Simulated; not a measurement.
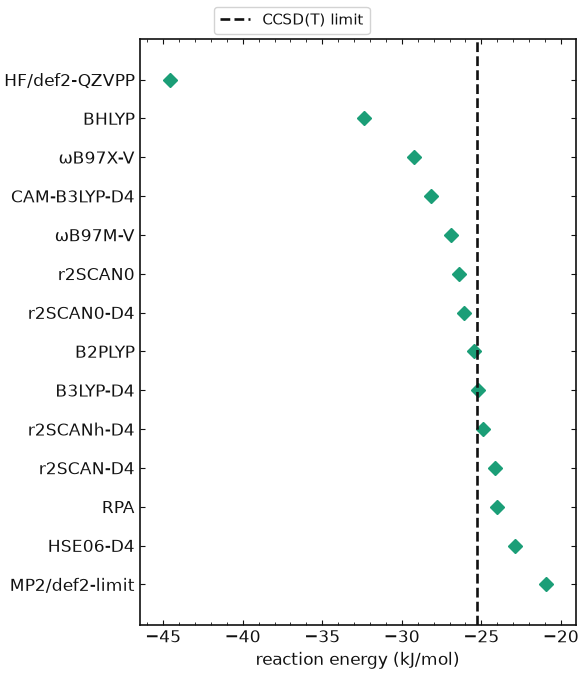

Electronic reaction energy of CdHSCl ([SH][Cd][Cl]) + HCl (Cl) → CdCl₂ ([Cl][Cd][Cl]) + H₂S (S) (SMILES in brackets) at several levels (functionals in def2-TZVPP unless a basis is named), isolated molecules at PBE0-D4 triple-zeta geometries, minima by their frequencies, no zero-point or thermal terms. The line is frozen-core CCSD(T) at the basis limit (MP2 extrapolated from triple and quadruple zeta, plus CCSD(T) less MP2 in a smaller set). B2PLYP and RPA hold a correlation term that converges slowly with the basis, so part of the distance to the limit is basis error. No dispersion term is added to BHLYP, r2SCAN0 and B2PLYP. Core potentials past Kr.

### What range do the values span, the line included?

From −44.6 kJ/mol (HF/def2-QZVPP) to −20.9 kJ/mol (MP2/def2-limit).

### Give the values.

```csv
level,kJ/mol,less CCSD(T) limit
HF/def2-QZVPP,−44.6,−19.3
BHLYP,−32.4,−7.1
ωB97X-V,−29.2,−4.0
CAM-B3LYP-D4,−28.2,−2.9
ωB97M-V,−26.9,−1.7
r2SCAN0,−26.4,−1.1
r2SCAN0-D4,−26.1,−0.8
B2PLYP,−25.5,−0.2
B3LYP-D4,−25.2,0.1
r2SCANh-D4,−24.9,0.4
r2SCAN-D4,−24.2,1.1
RPA,−24.0,1.3
HSE06-D4,−22.9,2.4
MP2/def2-limit,−20.9,4.3
CCSD(T) limit,−25.3,0.0
```

Known limits of this run: outer-core shells are correlated without core-valence functions, which makes the correlated values less sure.
